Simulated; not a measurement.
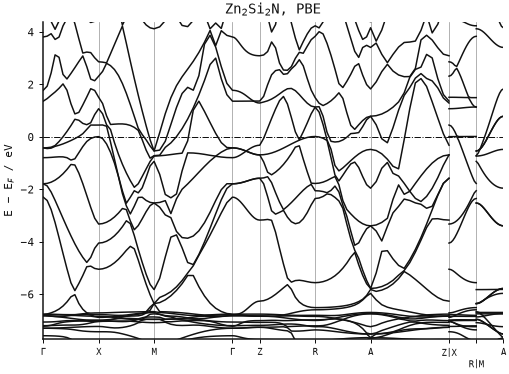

Band structure. Energies are counted from the Fermi level.

> What lattice type does the k path imply?

A primitive tetragonal lattice: the path Γ–X–M–Γ–Z–R–A–Z|X–R|M–A runs through the special points of its Brillouin zone.

Calculation on Zn$_{2}$Si$_{2}$N, space group P4/mmm (No. 123), 5 atoms in the cell.

Method: DFT PBE, scalar-relativistic, plane waves, PAW, no spin polarisation, 12×12×6 k mesh, 420 eV cutoff, Gaussian smearing of 0.1 eV.

> Is there a gap at the Fermi level?

A metal: bands cross the Fermi level along this path.

> Which levels at Z lie nearest to the Fermi level?

At Z the nearest levels lie 0.32 eV below and 1.29 eV above the Fermi level.

The structure is an invented one, so it need not be a known or stable phase. The electron count is odd and the run has no spin polarisation, so a magnetic state may lie lower.

The PBE single point behind this (5 atoms in its input) took 43 s (wall time) on one thread of Intel Xeon 6975P-C (Granite Rapids), with a peak memory of 0.58 GiB. The host was shared, and the program was a development build.
